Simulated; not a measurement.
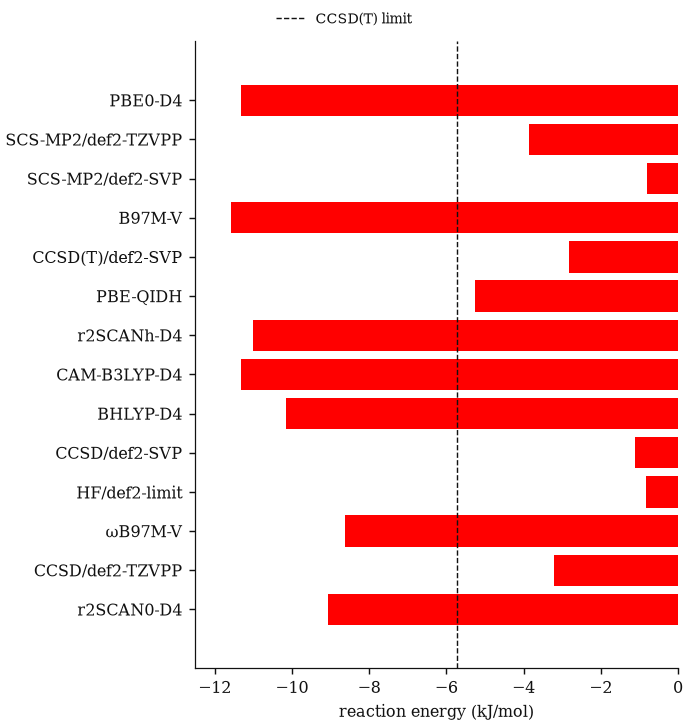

Electronic reaction energy of SiH₂SCl₂ (S[SiH](Cl)Cl) + SiH₃ ([SiH3]) [doublet] → SiHSCl₂ (S[Si](Cl)Cl) [doublet] + SiH₄ ([SiH4]) (SMILES in brackets) at several levels (functionals in def2-TZVPP unless a basis is named), isolated molecules at PBE0-D4 triple-zeta geometries, minima by their frequencies, no zero-point or thermal terms. The line is frozen-core CCSD(T) at the basis limit (MP2 extrapolated from triple and quadruple zeta, plus CCSD(T) less MP2 in a smaller set). PBE-QIDH holds a correlation term that converges slowly with the basis, so part of the distance to the limit is basis error. No dispersion term is added to PBE-QIDH. The distance of SCS-MP2/def2-TZVPP, SCS-MP2/def2-SVP, CCSD(T)/def2-SVP, CCSD/def2-SVP and CCSD/def2-TZVPP to the limit includes basis error.

Q: What range do the values span, the line included?

A: From −11.6 kJ/mol (B97M-V) to −0.8 kJ/mol (SCS-MP2/def2-SVP).

Q: What do zero-point energy and temperature add?

A: Zero-point change 2.6 kJ/mol; at 298.15 K and 1 bar the CCSD(T) limit plus thermal terms gives an enthalpy of reaction of −3.4 and a free energy of −1.0 kJ/mol (harmonic PBE0-D4 modes, ideal gas).
